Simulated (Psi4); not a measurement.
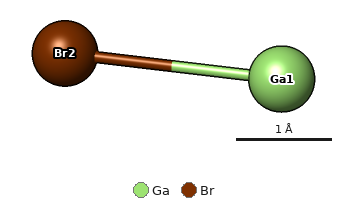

Fig. 1: The input geometry (ball-and-stick view, seen at a tilt; atoms are numbered from 1 in the order of the input). Sticks mark near contacts.

# Run report: GaBr, geometry relaxation (part 1 of 3)

The run: geometry relaxation of GaBr, SMILES [Ga][Br]. Method and program: BP86/def2-SVP, RKS (Psi4 1.11).

The geometry comes from this level: GFN2-xTB.

**What the program printed**
```
gradient() will perform analytic gradient computation.

   => Loading Basis Set <=

    Name: DEF2-SVP
    Role: ORBITAL
    Keyword: BASIS

         ---------------------------------------------------------
                                   SCF
                              RKS Reference
                        1 Threads,   1525 MiB Core
         ---------------------------------------------------------

  ==> Geometry <==

    Molecular point group: c1
    Full point group: C_inf_v

    Geometry (in Angstrom), charge = 0, multiplicity = 1:

       Center              X                  Y                   Z               Mass
    ------------   -----------------  -----------------  -----------------  -----------------
         GA           0.000000000000     0.000000000000    -1.282148852719    68.925573500000
         BR           0.000000000000     0.000000000000     1.119801147281    78.918337600000

  Running in c1 symmetry.

  Rotational constants: A = ************  B =      0.07942  C =      0.07942 [cm^-1]
  Rotational constants: A = ************  B =   2380.86297  C =   2380.86297 [MHz]
  Nuclear repulsion =  239.037978965819462

  Charge       = 0
  Multiplicity = 1
  Electrons    = 66
  Nalpha       = 33
  Nbeta        = 33

  ==> Algorithm <==

  SCF Algorithm Type is PK.
  DIIS enabled.
  MOM disabled.
  Fractional occupation disabled.
  Guess Type is SAD.
  Energy threshold   = 1.00e-08
  Density threshold  = 1.00e-08
  Integral threshold = 1.00e-12

  ==> Primary Basis <==

  Basis Set: DEF2-SVP
    Blend: DEF2-SVP
    Number of shells: 24
    Number of basis functions: 64
    Number of Cartesian functions: 70
    Spherical Harmonics?: true
    Max angular momentum: 2

  ==> DFT Potential <==

   => LibXC <=

    Version 7.1.2

   => Composite Functional: BP86 <=

    BP86 GGA Exchange-Correlation Functional

    Deriv               =              1
    GGA                 =           TRUE
    Meta                =          FALSE

    Exchange Hybrid     =          FALSE
    MP2 Hybrid          =          FALSE

   => Exchange Functionals <=

    1.0000     XC_GGA_X_B88

   => Correlation Functionals <=

    1.0000     XC_GGA_C_P86

   => LibXC Density Thresholds  <==

    XC_GGA_C_P86:  1.00E-15
    XC_GGA_X_B88:  1.00E-15

   => Molecular Quadrature <=

    Radial Scheme          =       TREUTLER
    Pruning Scheme         =           NONE
    Nuclear Scheme         =       TREUTLER

    Blocking Scheme        =         OCTREE
    BS radius alpha        =              1
    Pruning alpha          =              1
    Radial Points          =             99
    Spherical Points       =            590
    Total Points           =         107634
    Total Blocks           =            929
    Max Points             =            256
    Max Functions          =             59
    Weights Tolerance      =       1.00E-15

  ==> Integral Setup <==

  Using in-core PK algorithm.
   Calculation information:
      Number of atoms:                   2
      Number of AO shells:              24
      Number of primitives:             60
      Number of atomic orbitals:        70
      Number of basis functions:        64

      Integral cutoff                 1.00e-12
      Number of threads:                 1

  Performing in-core PK
  Using 4328480 doubles for integral storage.
  We computed 38179 shell quartets total.
  Whereas there are 45150 unique shell quartets.

  ==> DiskJK: Disk-Based J/K Matrices <==

    J tasked:                  Yes
    K tasked:                   No
    wK tasked:                  No
    Memory [MiB]:             1002
    Schwarz Cutoff:          1E-12

  Cached 100.0% of DFT collocation blocks in 0.139 [GiB].

  Minimum eigenvalue in the overlap matrix is 2.5961224243E-02.
  Reciprocal condition number of the overlap matrix is 8.3618138900E-03.
    Using symmetric orthogonalization.

  ==> Pre-Iterations <==

  SCF Guess: Superposition of Atomic Densities via on-the-fly atomic UHF (no occupation information).

   -------------------------
    Irrep   Nso     Nmo
   -------------------------
     A         64      64
   -------------------------
    Total      64      64
   -------------------------

  ==> Iterations <==

                        Total Energy        Delta E     RMS |[F,P]|

   @RKS iter SAD: -4494.21477808211057   -4.49421e+03   0.00000e+00
   @RKS iter   1: -4497.12732862601206   -2.91255e+00   4.41528e-02 DIIS/ADIIS
   @RKS iter   2: -4466.42380060431697    3.07035e+01   1.43515e-01 ADIIS
   @RKS iter   3: -4497.62540376078050   -3.12016e+01   4.55220e-02 DIIS/ADIIS
   @RKS iter   4: -4499.03934294704413   -1.41394e+00   1.90687e-03 DIIS/ADIIS
   @RKS iter   5: -4498.98177691290948    5.75660e-02   4.63445e-03 DIIS/ADIIS
   @RKS iter   6: -4499.05483446562266   -7.30576e-02   4.76707e-04 DIIS/ADIIS
   @RKS iter   7: -4499.05525605930325   -4.21594e-04   9.40137e-05 DIIS
   @RKS iter   8: -4499.05526762965565   -1.15704e-05   1.13716e-05 DIIS
   @RKS iter   9: -4499.05526808501872   -4.55363e-07   3.25979e-06 DIIS
   @RKS iter  10: -4499.05526811864183   -3.36231e-08   4.96322e-07 DIIS
   @RKS iter  11: -4499.05526811989603   -1.25419e-09   3.55276e-08 DIIS
   @RKS iter  12: -4499.05526811989512    9.09495e-13   8.08387e-09 DIIS
  Energy and wave function converged.

  ==> Post-Iterations <==

   Electrons on quadrature grid:
      Ntotal   =   66.0000001257 ; deviation = 1.257e-07

    Orbital Energies [Eh]
    ---------------------

    Doubly Occupied:

       1A   -481.053586     2A   -371.042993     3A    -61.780037
       4A    -55.708490     5A    -55.707591     6A    -55.707591
       7A    -45.363122     8A    -40.217909     9A    -40.217909
      10A    -40.216380    11A     -8.383363    12A     -6.258769
      13A     -6.255225    14A     -6.255225    15A     -5.291213
      16A     -3.620672    17A     -3.620672    18A     -3.615623
      19A     -2.463018    20A     -2.461962    21A     -2.461962
      22A     -2.459268    23A     -2.459267    24A     -0.754818
      25A     -0.754818    26A     -0.754808    27A     -0.751214
      28A     -0.751214    29A     -0.674237    30A     -0.367622
      31A     -0.254702    32A     -0.254702    33A     -0.237016

    Virtual:

      34A     -0.094417    35A     -0.094417    36A     -0.011447
      37A      0.080665    38A      0.208000    39A      0.234291
      40A      0.234291    41A      0.293854    42A      0.293854
      43A      0.309355    44A      0.309355    45A      0.347070
      46A      0.463841    47A      0.508407    48A      0.508407
      49A      0.555987    50A      0.555987    51A      0.633742
      52A      0.679834    53A      0.679834    54A      0.925864
      55A      1.923329    56A      1.923330    57A      1.966737
      58A      1.966737    59A      2.028611    60A      3.318054
      61A      3.318056    62A      3.369466    63A      3.369466
      64A      3.511825

    Final Occupation by Irrep:
              A
    DOCC [    33 ]
    NA   [    33 ]
    NB   [    33 ]

  @RKS Final Energy: -4499.05526811989512

   => Energetics <=

    Nuclear Repulsion Energy =            239.0379789658194625
    One-Electron Energy =               -6742.9182660416408908
    Two-Electron Energy =                2171.6997906029428123
    DFT Exchange-Correlation Energy =    -166.8747716470157059
    Empirical Dispersion Energy =           0.0000000000000000
    VV10 Nonlocal Energy =                  0.0000000000000000
    Total Energy =                      -4499.0552681198951177

Computation Completed

Properties will be evaluated at   0.000000,   0.000000,   0.000000 [a0]

Properties computed using the SCF density matrix

 Multipole Moments:

 ------------------------------------------------------------------------------------
     Multipole            Electronic (a.u.)      Nuclear  (a.u.)        Total (a.u.)
 ------------------------------------------------------------------------------------

 L = 1.  Multiply by 2.5417464519 to convert [e a0] to [Debye]
 Dipole X            :         -0.0000000            0.0000000           -0.0000000
 Dipole Y            :         -0.0000000            0.0000000           -0.0000000
 Dipole Z            :          0.1821299           -1.0461038           -0.8639738
 Magnitude           :                                                    0.8639738

 ------------------------------------------------------------------------------------

	total time  =          4 seconds =       0.07 minutes

         ------------------------------------------------------------
                                   SCF GRAD
         ------------------------------------------------------------

  ==> Geometry <==

    Molecular point group: c1
    Full point group: C_inf_v

    Geometry (in Angstrom), charge = 0, multiplicity = 1:

       Center              X                  Y                   Z               Mass
    ------------   -----------------  -----------------  -----------------  -----------------
         GA           0.000000000000     0.000000000000    -1.282148852719    68.925573500000
         BR           0.000000000000     0.000000000000     1.119801147281    78.918337600000

  Nuclear repulsion =  239.037978965819462

  ==> Basis Set <==

  Basis Set: DEF2-SVP
    Blend: DEF2-SVP
    Number of shells: 24
    Number of basis functions: 64
    Number of Cartesian functions: 70
    Spherical Harmonics?: true
    Max angular momentum: 2

  ==> DirectJKGrad: Integral-Direct SCF Gradients <==

    Gradient:                    1
    J tasked:                  Yes
    K tasked:                   No
    wK tasked:                  No
    Integrals threads:           1
    Schwarz Cutoff:          1E-12

   => Molecular Quadrature <=

    Radial Scheme          =       TREUTLER
    Pruning Scheme         =           NONE
    Nuclear Scheme         =       TREUTLER

    Blocking Scheme        =         OCTREE
    BS radius alpha        =              1
    Pruning alpha          =              1
    Radial Points          =             99
    Spherical Points       =            590
    Total Points           =         107634
    Total Blocks           =            929
    Max Points             =            256
    Max Functions          =             59
    Weights Tolerance      =       1.00E-15

  -Total Gradient:
     Atom            X                  Y                   Z
    ------   -----------------  -----------------  -----------------
       1        0.000000000002    -0.000000000002    -0.001663421764
       2        0.000000000001     0.000000000002     0.001677810829

	total time  =          2 seconds =       0.03 minutes

    			-----------------------------------------

    			 OPTKING 3.0: for geometry optimizations

    			        with contributions from

    			-----------------------------------------

	                            ===> Fragment 1 <==

	 Z (Atomic Numbers)          Masses                          Geom
	      31.000000            68.925573          0.00000000  0.00000000 -2.42291018
	      35.000000            78.918338          0.00000000  0.00000000  2.11611748

	 - Coordinate -           - BOHR/RAD -       - ANG/DEG -
	 R(1,2)           =         4.539028           2.401950

	        --- Internal Coordinate Step in ANG or DEG, aJ/ANG or AJ/DEG ---
	-------------------------------------------------------------------------------
	           Coordinate      Previous         Force          Change          New
	           ----------      --------        ------          ------        ------
	               R(1,2)       2.40195       -0.01376       -0.00769       2.39426
	-------------------------------------------------------------------------------

	                                 ==> Convergence Check <==

	Measures of convergence in internal coordinates in au.

	Criteria marked as inactive (o), active & met (*), and active & unmet ( ).

	----------------------------------------------------------------------------------------------~
	   Step    Total Energy     Delta E     Max Force     RMS Force      Max Disp      RMS Disp   ~
	----------------------------------------------------------------------------------------------~
	  Convergence Criteria              o    1.50e-05 *    1.00e-05 *    6.00e-05 *    4.00e-05 *~
	----------------------------------------------------------------------------------------------~
	     1   -4499.05526812   -4.50e+03 o    1.67e-03      1.67e-03      1.45e-02      1.45e-02    ~
	----------------------------------------------------------------------------------------------

Next Geometry in Ang
	Fragment 1 (Ang)

	   Ga   0.0000000000   0.0000000000  -1.2783034676
	   Br   0.0000000000   0.0000000000   1.1159557622

    Structure for next step:
    Molecular point group: c1
    Full point group: C_inf_v

    Geometry (in Angstrom), charge = 0, multiplicity = 1:

    GA           0.000000000000     0.000000000000    -1.278043558188
    BR           0.000000000000     0.000000000000     1.116215671604

gradient() will perform analytic gradient computation.

  ==> Geometry <==

    Molecular point group: c1
    Full point group: C_inf_v

    Geometry (in Angstrom), charge = 0, multiplicity = 1:

       Center              X                  Y                   Z               Mass
    ------------   -----------------  -----------------  -----------------  -----------------
         GA           0.000000000000     0.000000000000    -1.278043558188    68.925573500000
         BR           0.000000000000     0.000000000000     1.116215671604    78.918337600000

  Running in c1 symmetry.

  Rotational constants: A = ************  B =      0.07993  C =      0.07993 [cm^-1]
  Rotational constants: A = ************  B =   2396.18301  C =   2396.18301 [MHz]
  Nuclear repulsion =  239.805809844099144

  Charge       = 0
  Multiplicity = 1
  Electrons    = 66
  Nalpha       = 33
  Nbeta        = 33

  ==> Algorithm <==
```

The Psi4 run behind this (2 atoms in its input) took 23 s (wall time) on one thread of Intel Xeon Platinum 8259CL (Skylake/Cascade Lake). The host was shared, so the time is rough.
